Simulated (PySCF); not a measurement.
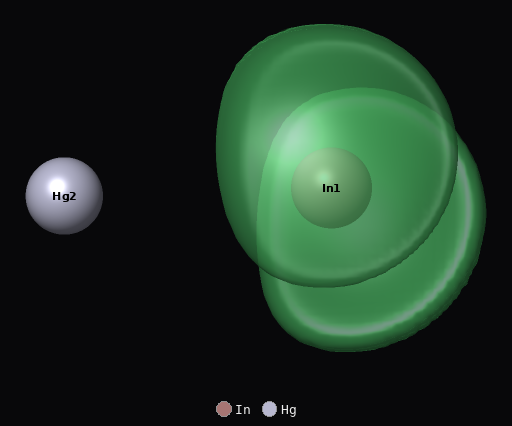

InHg (doublet). Isosurface of the electron localisation function at 0.75 (green), seen from one side. Core shells and regions of very low density are left out.

Core potentials replace the inner electrons of In and Hg.

All numbers below come from PBE0/def2-SVP, non-relativistic Hamiltonian with scalar-relativistic core potentials where named, at a bond length of 3.138 Å in PySCF.

### Describe the localisation domains.

The surface consists of two lobes on In, pointing away from the bonds (non-bonding electrons).

Values along some short contacts:
In–Hg (3.14 Å): the ELF is about 0.15 at the midpoint.
